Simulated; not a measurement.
# ErC4: from a guess to a relaxed structure

Where does this trial cell of ErC4 go when cell and atoms are let free?

Program: an electronic-structure code. Level of theory: DFT PBE, scalar-relativistic, plane waves, PAW; 4f electrons in the core of a trivalent norm-conserving potential. These are calculated values, not measurements.

2 further runs of the same task are left out: 1 that didn't finish, 1 set aside as unsound or not needed.

### Step 1. Starting point

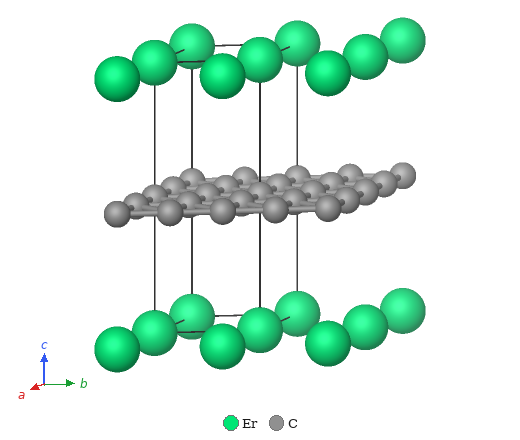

Start, viewed slightly off an axis; erbium green, carbon grey. 2×2×1 cells are drawn. Atoms on the faces are drawn again on the opposite ones.

As a file:

```
CELL_PARAMETERS angstrom
3.30809 0.00000 0.00000
-1.65405 2.86489 0.00000
0.00000 0.00000 8.48198
ATOMIC_POSITIONS crystal
Er 0.00000 0.00000 0.00000
C 0.50000 0.00000 0.50000
C 0.00000 0.50000 0.50000
C 0.50000 0.50000 0.50000
C 0.00000 0.00000 0.50000
```

Recipe of the guess: random cell by space group and Wyckoff sites (P6/mmm, No. 191). Lengths come from tabulated atomic sizes and are only a guess.

### Step 2. A first look at the guess

Input file input.yaml:

```yaml
crystal:
  lattice:
    - [3.30809214, 0.0, 0.0]
    - [-1.65404607, 2.86489183, 0.0]
    - [0.0, 0.0, 8.48198035]
  atoms:
    - { symbol: Er, position: [0.0, 0.0, 0.0] }
    - { symbol: C, position: [0.5, 0.0, 0.5] }
    - { symbol: C, position: [0.0, 0.5, 0.5] }
    - { symbol: C, position: [0.5, 0.5, 0.5] }
    - { symbol: C, position: [0.0, 0.0, 0.5] }
basis:
  ecutwfc: 770
kpoints:
  mp_grid: { grid: [6, 6, 2] }
hamiltonian:
  xc: pbe
  pseudopotentials:
    kind: paw
    paw: { Er: "pseudopotentials/pbe/nc/lanthanide_3plus/Er.nc.paw" }
scf:
  occupations: { method: gaussian, width: 0.1 }
  lower_state_search: "off"
output:
  forces: true
  stress: true
  eigenvalues: true
```

Run with:

```sh
$ dft run input.yaml --threads 1 --pin off --max-ram 2560MiB --backend cpu --events-out ev --progress --plain --runs-dir out
```

Log, cut to the lines that bear on the results:

```text
Warning: RAYON_NUM_THREADS=1 ignored (pool sized by the plan → 1); use --threads N
Er: read from a norm-conserving record beside PAW files; such a site has no one-centre terms, and under a hybrid no exact exchange with its core (scaled_semilocal), whatever hamiltonian.pseudopotentials.frozen_core_exchange says
[...]
Pseudopotentials: kind: paw
Pseudopotential: Er, nc, valence charge 11, recommended cutoff 761.918815 eV (normal), <dir>
Pseudopotential: C, paw, valence charge 4, recommended cutoff 420 eV (normal), C.paw
Functional definition: PBE
[...]
Crystal: 5 atoms, lattice volume = 80.386 Å³
Basis set: ecut = 770 eV, 3933 PW (Γ), exchange–correlation on 60×60×160 points (8 copies of the dense FFT grid, shifted against one another)
[...]
Fermi energy:    7.134097 eV
[...]
--- Forces (eV/Å), atoms counted from 1 ---
  atom   1  Er    -0.00000000    -0.00000000     0.00000000
  atom   2  C      0.00000000     0.00000000     0.00000000
  atom   3  C      0.00000000     0.00000000     0.00000000
  atom   4  C      0.00000000    -0.00000000     0.00000000
  atom   5  C     -0.00000000    -0.00000000     0.00000000
[...]
--- Stress (GPa, compression-positive) ---
       11.635557       0.000000      -0.000000
       -0.000000      11.635557       0.000000
       -0.000000       0.000000      -1.517057
  P = ⅓ Tr σ = 7.2514 GPa (72.514 kbar)
--- Band table (eV; the first three rows and the last of 14) ---
  k-point 0: bands = ["-44.3393", "-18.2735", "-17.7316", "-17.7316", "-15.5987", "-5.1615", "-5.1615", "-5.1586", "-2.5778", "2.4222", "2.4287", "2.4287", "2.7100", "7.2018", "7.8959", "9.1367", "9.1367", "9.6397", "9.6578"]
[...]
```

It took 8.4 s on 1 thread of Intel Xeon at 2.50GHz (Skylake/Cascade Lake), shared host; peak memory 0.38 GiB.

From the probe: pressure 7.3 GPa, largest force 0.00 eV/Å, gap on this mesh none (metal). A guess like this is first relaxed loosely on the coarse mesh.

### Step 3. Coarse relaxation

input.yaml, as its differences from that of step 2:

```diff
@@ -27 +27,6 @@
   eigenvalues: true
+relax:
+  adjacent_minimum: "off"
+  f_tol: 0.04
+  max_steps: 70
+  cell: { stress_tol: 0.4 }
```

Run with:

```sh
$ dft run input.yaml --threads 1 --pin off --max-ram 2560MiB --backend cpu --events-out ev --progress --plain --runs-dir out
```

Log:

```text
Warning: RAYON_NUM_THREADS=1 ignored (pool sized by the plan → 1); use --threads N
Er: read from a norm-conserving record beside PAW files; such a site has no one-centre terms, and under a hybrid no exact exchange with its core (scaled_semilocal), whatever hamiltonian.pseudopotentials.frozen_core_exchange says
Engine: dft, x86_64-unknown-linux-gnu
[... 4 set-up lines as earlier in the session ...]
  parameter kappa = 0.804
  parameter beta = 0.06672455060314922
  exchange = pbe_x(kappa = kappa, mu = beta*pi^2/3)
  correlation = pbe_c(beta = beta)
Crystal: 5 atoms, lattice volume = 80.386 Å³
Basis set: ecut = 770 eV, 3933 PW (Γ), exchange–correlation on 60×60×160 points (8 copies of the dense FFT grid, shifted against one another)
Bands: 19, of which v1, the nominal top of the filled ones, is band 14 counted from 1 (13 counted from 0)
Symmetry: 24 space group operations
Space group: P6/mmm (ITA 191), of the structure as read, at distance tolerance 4.3e-5 Å
k-points: 14 of 72
Non-local potential: Er, projectors of the file, l = 0: 2, l = 1: 2, l = 2: 2, l = 3: 1
Non-local potential: C, projectors of the file, l = 0: 2, l = 1: 2, l = 2: 1
PAW form: soft (Blöchl's): semilocal exchange-correlation on the pseudo side does not see the compensation charge
PAW one-centre angular grid: C, 110 points (default); XC on 64 Gauss nodes
Initial density: superposition of atomic densities (chi_scale 0.1, normalization cell), built separately for each of the 2 bonded fragments (scf.initial_density.interfragment_charge_transfer: auto; true builds it for the cell as a whole; a typed value also counts as a typed key of the start: scf.initial_density.chi_scale says what that changes, if anything)
Initial wavefunctions: pseudopotential atomic-orbital guess
Functional: x = pbe(κ = 0.804, μ = 0.2195149727645171), c = pbe(β = 0.06672455060314922)
SCF iter   1: F=—  HF=-2216.366919 eV  |F-HF|=—  |Δ(HF+E_count)|=         —  Δρ=5.69e-2  dr2=1.60e1  ethr=3.10e-3  ⟨swp⟩=5.0  Hψ=1237  notcnv=0
preconditioner: auto → none  [insulator: Δε(μ)=0.129 eV  Ē_g=7.599 eV  σ=0.100 eV  W_gap=0.64  n_scr=12 (ndim 8)  ℏωp=15.6 eV  f_vac=0.000  D(μ)=0.78/eV (n_scr^D=2)  ε∞_Penn≈5.2]
SCF iter   2: F=—  HF=-2228.006139 eV  |F-HF|=—  |Δ(HF+E_count)|=    1.16e1  Δρ=1.46e-1  dr2=2.11e2  ethr=3.10e-3  ⟨swp⟩=4.1  Hψ=681  notcnv=0  defer=13  recentre
SCF iter   3: F=—  HF=-2215.521049 eV  |F-HF|=—  |Δ(HF+E_count)|=    1.25e1  Δρ=4.27e-2  dr2=1.01e1  ethr=3.10e-3  ⟨swp⟩=3.9  Hψ=647  notcnv=0  defer=8
SCF iter   4: F=—  HF=-2214.626004 eV  |F-HF|=—  |Δ(HF+E_count)|=   8.95e-1  Δρ=1.61e-2  dr2=3.73e-1  ethr=3.10e-3  ⟨swp⟩=2.9  Hψ=446  notcnv=0  defer=7
SCF iter   5: F=—  HF=-2214.668561 eV  |F-HF|=—  |Δ(HF+E_count)|=   4.26e-2  Δρ=1.78e-2  dr2=2.00e0  ethr=1.38e-3  ⟨swp⟩=3.1  Hψ=541  notcnv=0  defer=10  recentre
SCF iter   6: F=—  HF=-2214.816315 eV  |F-HF|=—  |Δ(HF+E_count)|=   1.48e-1  Δρ=2.75e-2  dr2=4.72e0  ethr=1.38e-3  ⟨swp⟩=2.1  Hψ=385  notcnv=0  defer=10
SCF iter   7: F=—  HF=-2214.605697 eV  |F-HF|=—  |Δ(HF+E_count)|=   2.11e-1  Δρ=6.96e-3  dr2=2.56e-1  ethr=1.38e-3  ⟨swp⟩=2.1  Hψ=404  notcnv=0  defer=10
SCF iter   8: F=—  HF=-2214.607581 eV  |F-HF|=—  |Δ(HF+E_count)|=   1.88e-3  Δρ=6.83e-3  dr2=3.32e-1  ethr=9.50e-4  ⟨swp⟩=1.0  Hψ=254  notcnv=0  defer=12
SCF iter   9: F=—  HF=-2214.601308 eV  |F-HF|=—  |Δ(HF+E_count)|=   6.27e-3  Δρ=1.09e-3  dr2=1.61e-3  ethr=9.50e-4  ⟨swp⟩=1.0  Hψ=254  notcnv=0  defer=12
SCF iter  10: F=—  HF=-2214.601456 eV  |F-HF|=—  |Δ(HF+E_count)|=   1.48e-4  Δρ=1.43e-3  dr2=1.35e-2  ethr=5.95e-6  ⟨swp⟩=2.0  Hψ=322  notcnv=0  defer=12
SCF iter  11: F=—  HF=-2214.601542 eV  |F-HF|=—  |Δ(HF+E_count)|=   8.59e-5  Δρ=1.61e-3  dr2=1.83e-2  ethr=5.95e-6  ⟨swp⟩=1.0  Hψ=254  notcnv=0  defer=12
SCF iter  12: F=—  HF=-2214.601264 eV  |F-HF|=—  |Δ(HF+E_count)|=   2.78e-4  Δρ=7.68e-4  dr2=4.47e-3  ethr=5.95e-6  ⟨swp⟩=1.0  Hψ=254  notcnv=0  defer=12
SCF iter  13: F=—  HF=-2214.601177 eV  |F-HF|=—  |Δ(HF+E_count)|=   8.67e-5  Δρ=3.79e-5  dr2=5.56e-6  ethr=5.95e-6  ⟨swp⟩=1.0  Hψ=254  notcnv=0  defer=12
SCF iter  14: F=—  HF=-2214.601263 eV  |F-HF|=—  |Δ(HF+E_count)|=   8.56e-5  Δρ=2.64e-5  dr2=1.29e-6  ethr=2.06e-8  ⟨swp⟩=1.4  Hψ=268  notcnv=0  defer=12
SCF iter  15: F=—  HF=-2214.601263 eV  |F-HF|=—  |Δ(HF+E_count)|=   3.75e-8  Δρ=1.35e-5  dr2=4.72e-7  ethr=4.78e-9  ⟨swp⟩=1.1  Hψ=255  notcnv=0  defer=12
SCF iter  16: F=-2214.601263 eV  HF=-2214.601263 eV  |F-HF|=2.28e-9  |Δ(HF+E_count)|=   9.09e-9  Δρ=3.32e-6  dr2=9.92e-9  ethr=3.70e-10  ⟨swp⟩=7.6  Hψ=1165  notcnv=0
SCF 1 converged in 16 iterations: F = -2214.601263 eV  dr2 = 9.92e-9
relax step   1: F+E_penalty+E_count = -2214.60126301 eV  Δ(F+E_penalty+E_count) = +0.000e0 eV  max|allowed force component| = 6.311e-30 eV/Å  Δτ_max = 0.0000 Å  P = +7.251 GPa  Ω = 80.386 Å³  (16 SCF iters, dr2 threshold 1.00e-7 eV, accepted)
[... from here on, the SCF cycles and remarks between the steps are left out ...]
relax step   2: F+E_penalty+E_count = -2214.76125442 eV  Δ(F+E_penalty+E_count) = -1.600e-1 eV  max|allowed force component| = 1.348e-30 eV/Å  Δτ_max = 0.0000 Å  P = +5.798 GPa  Ω = 79.021 Å³  energy of the carried Pulay correction = +1.790e-5 eV  (8 SCF iters, dr2 threshold 5.00e-7 eV, accepted)
relax step   3: F+E_penalty+E_count = -2215.06387883 eV  Δ(F+E_penalty+E_count) = -3.026e-1 eV  max|allowed force component| = 3.443e-30 eV/Å  Δτ_max = 0.0000 Å  P = -0.117 GPa  Ω = 79.808 Å³  energy of the carried Pulay correction = -3.468e-5 eV  (11 SCF iters, dr2 threshold 5.00e-7 eV, accepted)
relax step   4: F+E_penalty+E_count = -2215.28953967 eV  Δ(F+E_penalty+E_count) = -2.257e-1 eV  max|allowed force component| = 1.946e-30 eV/Å  Δτ_max = 0.0000 Å  P = -0.589 GPa  Ω = 77.410 Å³  energy of the carried Pulay correction = +9.659e-6 eV  (7 SCF iters, dr2 threshold 5.00e-7 eV, accepted)
relax step   5: F+E_penalty+E_count = -2215.55433720 eV  Δ(F+E_penalty+E_count) = -2.648e-1 eV  max|allowed force component| = 2.735e-30 eV/Å  Δτ_max = 0.0000 Å  P = -3.314 GPa  Ω = 74.775 Å³  energy of the carried Pulay correction = +6.406e-5 eV  (7 SCF iters, dr2 threshold 5.00e-7 eV, accepted)
relax step   6: F+E_penalty+E_count = -2215.86713899 eV  Δ(F+E_penalty+E_count) = -3.128e-1 eV  max|allowed force component| = 1.068e-30 eV/Å  Δτ_max = 0.0000 Å  P = -4.491 GPa  Ω = 71.235 Å³  energy of the carried Pulay correction = +1.521e-4 eV  (6 SCF iters, dr2 threshold 5.00e-7 eV, accepted)
relax step   7: F+E_penalty+E_count = -2216.31001741 eV  Δ(F+E_penalty+E_count) = -4.429e-1 eV  max|allowed force component| = 4.109e-30 eV/Å  Δτ_max = 0.0000 Å  P = -5.524 GPa  Ω = 67.499 Å³  energy of the carried Pulay correction = +2.528e-4 eV  (8 SCF iters, dr2 threshold 5.00e-7 eV, accepted)
relax step   8: F+E_penalty+E_count = -2216.85170953 eV  Δ(F+E_penalty+E_count) = -5.417e-1 eV  max|allowed force component| = 6.270e-30 eV/Å  Δτ_max = 0.0000 Å  P = -5.946 GPa  Ω = 63.682 Å³  energy of the carried Pulay correction = +3.631e-4 eV  (7 SCF iters, dr2 threshold 5.00e-7 eV, accepted)
relax step   9: F+E_penalty+E_count = -2217.53573061 eV  Δ(F+E_penalty+E_count) = -6.840e-1 eV  max|allowed force component| = 6.337e-30 eV/Å  Δτ_max = 0.0000 Å  P = -3.342 GPa  Ω = 59.758 Å³  energy of the carried Pulay correction = +4.851e-4 eV  (7 SCF iters, dr2 threshold 5.00e-7 eV, accepted)
relax step  10: F+E_penalty+E_count = -2218.18652496 eV  Δ(F+E_penalty+E_count) = -6.508e-1 eV  max|allowed force component| = 3.011e-30 eV/Å  Δτ_max = 0.0000 Å  P = +0.167 GPa  Ω = 56.129 Å³  energy of the carried Pulay correction = +6.033e-4 eV  (6 SCF iters, dr2 threshold 5.00e-7 eV, accepted)
relax step  11: F+E_penalty+E_count = -2218.50027534 eV  Δ(F+E_penalty+E_count) = -3.138e-1 eV  max|allowed force component| = 1.604e-30 eV/Å  Δτ_max = 0.0000 Å  P = +8.808 GPa  Ω = 52.685 Å³  energy of the carried Pulay correction = +7.199e-4 eV  (7 SCF iters, dr2 threshold 5.00e-7 eV, accepted)
relax step  12: F+E_penalty+E_count = -2218.59224616 eV  Δ(F+E_penalty+E_count) = -9.197e-2 eV  max|allowed force component| = 2.288e-30 eV/Å  Δτ_max = 0.0000 Å  P = -1.409 GPa  Ω = 57.962 Å³  energy of the carried Pulay correction = +4.973e-4 eV  (7 SCF iters, dr2 threshold 5.00e-7 eV, accepted)
relax step  13: F+E_penalty+E_count = -2218.59780465 eV  Δ(F+E_penalty+E_count) = -5.558e-3 eV  max|allowed force component| = 2.840e-30 eV/Å  Δτ_max = 0.0000 Å  P = -0.788 GPa  Ω = 57.225 Å³  energy of the carried Pulay correction = +5.259e-4 eV  (6 SCF iters, dr2 threshold 5.00e-7 eV, accepted)
relax step  14: F+E_penalty+E_count = -2218.60016864 eV  Δ(F+E_penalty+E_count) = -2.364e-3 eV  max|allowed force component| = 7.133e-31 eV/Å  Δτ_max = 0.0000 Å  P = +0.142 GPa  Ω = 56.325 Å³  energy of the carried Pulay correction = +5.610e-4 eV  (6 SCF iters, dr2 threshold 5.00e-7 eV, accepted)
relax step  15: F+E_penalty+E_count = -2218.61028052 eV  Δ(F+E_penalty+E_count) = -1.011e-2 eV  max|allowed force component| = 6.533e-31 eV/Å  Δτ_max = 0.0000 Å  P = +0.400 GPa  Ω = 56.325 Å³  stress off target by 5.85e-1 GPa  SCF on the basis re-selected at this cell (its energy is not comparable with the rows above)  (6 SCF iters)
relax step  16: F+E_penalty+E_count = -2218.61162218 eV  Δ(F+E_penalty+E_count) = -1.342e-3 eV  max|allowed force component| = 4.168e-31 eV/Å  Δτ_max = 0.0000 Å  P = +0.134 GPa  Ω = 56.731 Å³  energy of the carried Pulay correction = -1.175e-5 eV  (6 SCF iters, dr2 threshold 5.00e-7 eV, accepted)
relax step  17: F+E_penalty+E_count = -2218.50113805 eV  Δ(F+E_penalty+E_count) = +1.105e-1 eV  max|allowed force component| = 1.109e-30 eV/Å  Δτ_max = 0.0000 Å  P = -4.936 GPa  Ω = 60.684 Å³  energy of the carried Pulay correction = -1.143e-4 eV  (6 SCF iters, dr2 threshold 5.00e-7 eV, rejected (line search))
relax step  18: F+E_penalty+E_count = -2218.61272096 eV  Δ(F+E_penalty+E_count) = -1.099e-3 eV  max|allowed force component| = 1.453e-30 eV/Å  Δτ_max = 0.0000 Å  P = +0.118 GPa  Ω = 56.890 Å³  energy of the carried Pulay correction = -1.564e-5 eV  (7 SCF iters, accepted)
relax step  19: F+E_penalty+E_count = -2218.61375237 eV  Δ(F+E_penalty+E_count) = -1.031e-3 eV  max|allowed force component| = 9.002e-31 eV/Å  Δτ_max = 0.0000 Å  P = +0.039 GPa  Ω = 57.579 Å³  energy of the carried Pulay correction = -3.020e-5 eV  (6 SCF iters, dr2 threshold 5.00e-7 eV, accepted)
relax step  20: F+E_penalty+E_count = -2218.61570962 eV  Δ(F+E_penalty+E_count) = -1.957e-3 eV  max|allowed force component| = 3.418e-31 eV/Å  Δτ_max = 0.0000 Å  P = -0.136 GPa  Ω = 57.441 Å³  energy of the carried Pulay correction = -2.970e-5 eV  (6 SCF iters, dr2 threshold 5.00e-7 eV, accepted)
relax step  21: F+E_penalty+E_count = -2218.61614393 eV  Δ(F+E_penalty+E_count) = -4.343e-4 eV  max|allowed force component| = 2.787e-30 eV/Å  Δτ_max = 0.0000 Å  P = -0.027 GPa  Ω = 57.449 Å³  energy of the carried Pulay correction = -2.871e-5 eV  (6 SCF iters, dr2 threshold 5.00e-7 eV, accepted)
relax step  22: F+E_penalty+E_count = -2218.61618974 eV  Δ(F+E_penalty+E_count) = -4.582e-5 eV  max|allowed force component| = 2.393e-30 eV/Å  Δτ_max = 0.0000 Å  P = -0.024 GPa  Ω = 57.449 Å³  stress off target by 2.54e-2 GPa  SCF on the basis re-selected at this cell (its energy is not comparable with the rows above)  (7 SCF iters)
basis re-selected at this cell: Δ(F+E_penalty+E_count) = -4.582e-5 eV, ΔP = +0.003 GPa vs the last step (what re-selecting the basis moved, of the pressure what is left beyond the Pulay correction that the steps carried, after the strain that the cell walked since its last selection, with what the two solves' SCF thresholds leave and, on support functions, any second-order correction that the steps lacked; it is no measure of the basis error at this ecutwfc). The dense FFT grid was sized anew with the basis: this SCF ran on 36×36×40 points, the steps before it on 36×36×45, so part of this shift can come from that change (see relax.cell in the input reference). This SCF's stress stands 2.54e-2 GPa from its target on what of the cell is left free (relax.cell.stress_tol is 4.00e-1 GPa) and its largest allowed force component is 2.39e-30 eV/Å (relax.f_tol is 4.00e-2 eV/Å): within both
SCF converged after 7 iterations
Free energy (F): -2218.616190 eV
Harris-Foulkes:  -2218.616190 eV  (|F-HF|=4.55e-13)
Internal energy: -2218.598918 eV  (E = F + TS)
E sigma→0 (E₀):  -2218.607554 eV
Entropy (-TS):   -0.017271 eV (-3.454 meV/atom)
Fermi energy:    10.782855 eV
--- Per-component energies (eV) ---
  E_band       = -87.086281
  E_kinetic    = 632.235022
  E_local      = -896.874636  (includes V_loc(G=0)·N_el)
  E_nonlocal   = 106.173169
  E_hartree    = 265.615404
  E_xc         = -502.034111
  E_vxc        = -440.945499  (∫ρ·V_xc dr)
  E_paw        = -390.830040  (= ΣΔE_a)
  E_vpaw       = -18.905144  (= ΣTr[D̂ρ^β])
  E_aug_tail   = 0.000001  (compensation charges beyond the density's cutoff)
  E_ewald      = -1432.883727
  E_smearing   = -0.017271  (= −TS)
  E_closure    = 0.000000  (closes the sum)
  Σ components = -2218.616190   (vs F -2218.616190, Δ=0.00e0)
--- Forces (eV/Å), atoms counted from 1 ---
  atom   1  Er     0.00000000     0.00000000     0.00000000
  atom   2  C     -0.00000000    -0.00000000     0.00000000
  atom   3  C     -0.00000000    -0.00000000     0.00000000
  atom   4  C     -0.00000000     0.00000000     0.00000000
  atom   5  C      0.00000000     0.00000000     0.00000000
  max |Σ_I F_I| component: 3.81e-30 eV/Å
--- Stress (GPa, compression-positive) ---
       -0.023721      -0.000000       0.000000
       -0.000000      -0.023721      -0.000000
        0.000000      -0.000000      -0.025404
  P = ⅓ Tr σ = -0.0243 GPa (-0.243 kbar)
--- Band table (eV; the first three rows and the last of 14) ---
  k-point 0: bands = ["-40.0844", "-14.0483", "-13.9593", "-13.9593", "-6.8810", "2.6858", "2.6858", "2.9303", "3.6721", "4.5969", "4.5969", "5.0343", "9.3540", "12.1224", "12.1224", "12.3313", "13.6587", "13.6587", "13.7105"]
  k-point 1: bands = ["-40.0838", "-14.2354", "-13.9490", "-13.9490", "-6.1427", "2.3738", "2.3738", "2.9490", "2.9606", "4.7763", "4.7763", "4.8966", "8.0391", "10.4873", "10.4873", "13.7541", "15.7137", "15.7137", "15.8940"]
  k-point 2: bands = ["-40.0826", "-14.0398", "-14.0064", "-13.9702", "-6.5747", "0.3587", "1.9645", "2.0377", "5.2144", "5.3203", "5.7739", "7.1442", "9.9158", "10.7085", "11.4540", "12.1509", "13.2558", "14.0745", "14.6026"]
  k-point 13: bands = ["-40.0758", "-14.1494", "-14.0706", "-14.0706", "-3.2118", "-3.2118", "-2.6563", "5.8800", "6.4310", "6.4310", "7.1798", "7.1798", "7.8317", "11.7765", "14.1441", "14.1441", "14.7838", "14.7838", "14.9748"]
--- Relaxed structure (20 steps of the walk, 19 accepted, 2 SCFs on fresh bases) ---
  F+E_penalty+E_count = -2218.61618974 eV   max|allowed force component| = 2.393e-30 eV/Å   (the final SCF, on the basis selected at the relaxed cell)
  cell:  # Å, volume = 57.4494 Å³
    - [3.8815275631957515, 4.071962794812175e-33, 1.8826097189462337e-17]
    - [-1.9407637815978758, 3.3615014752170285, -9.413048594731167e-18]
    - [4.8270295900654355e-17, 3.3435000760312396e-33, 4.403005318248619]
  atoms:
    - { symbol: Er, position: [4.957754987408705e-35, 3.8159943111457058e-34, 1.3304376221402067e-38] }
    - { symbol: C, position: [0.5, 1.3272167391385892e-34, 0.5000000000000001] }
    - { symbol: C, position: [4.929320029380367e-17, 0.5000000000000001, 0.5000000000000001] }
    - { symbol: C, position: [0.5, 0.5000000000000001, 0.5000000000000001] }
    - { symbol: C, position: [-7.703719777548943e-34, -1.4500909681618877e-34, 0.5000000000000001] }
```

It took 2.5 min on 1 thread of Intel Xeon at 2.50GHz (Skylake/Cascade Lake), shared host; peak memory 0.4 GiB.

The steps of the relaxation:

```
step  E - E(step 1) (eV/cell)  largest force component (eV/Å)  pressure (GPa)  volume (Å³)
   1                   0.0000                          0.0000            7.25        80.39
   2                  -0.1600                          0.0000            5.80        79.02
   3                  -0.4626                          0.0000           -0.12        79.81
   4                  -0.6883                          0.0000           -0.59        77.41
   5                  -0.9531                          0.0000           -3.31        74.78
   6                  -1.2659                          0.0000           -4.49        71.24
   7                  -1.7088                          0.0000           -5.52        67.50
   8                  -2.2504                          0.0000           -5.95        63.68
   9                  -2.9345                          0.0000           -3.34        59.76
  10                  -3.5853                          0.0000            0.17        56.13
  11                  -3.8990                          0.0000            8.81        52.69
  12                  -3.9910                          0.0000           -1.41        57.96
  13                  -3.9965                          0.0000           -0.79        57.22
  14                  -3.9989                          0.0000            0.14        56.33
  15                  -4.0090                          0.0000            0.40        56.33
  16                  -4.0104                          0.0000            0.13        56.73
  17                  -3.8999                          0.0000           -4.94        60.68
  18                  -4.0115                          0.0000            0.12        56.89
  19                  -4.0125                          0.0000            0.04        57.58
  20                  -4.0144                          0.0000           -0.14        57.44
  21                  -4.0149                          0.0000           -0.03        57.45
  22                  -4.0149                          0.0000           -0.02        57.45
```

Step 1 is the start. Steps 15, 22 each repeat the geometry before them on a plane-wave basis chosen anew, so the energy can jump there without any move. Step 17 was tried and not accepted.

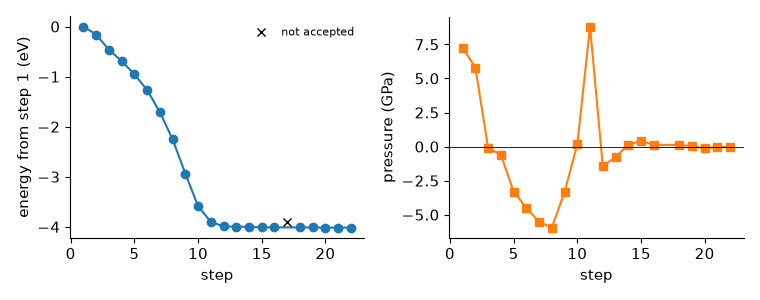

Energy and pressure along the relaxation.

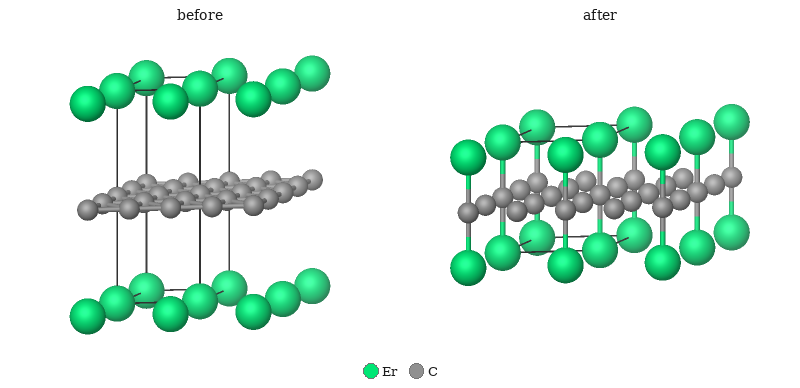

The structure before (left) and after (right) the relaxation, drawn at the same scale.

|  | before | after | change |
| --- | --- | --- | --- |
| a (Å) | 3.308 | 3.882 | +17.3 % |
| b (Å) | 3.308 | 3.882 | +17.3 % |
| c (Å) | 8.482 | 4.403 | -48.1 % |
| volume (Å³/atom) | 16.08 | 11.49 | -28.5 % |
| shortest distance (Å) | 1.654 | 1.941 | +17.3 % |
| space group (0.01 Å) | P6/mmm | P6/mmm | same |

The run keeps the 24 symmetry operations of the start, so it could not have lowered the symmetry.

(Continued in part 2 of 4.)
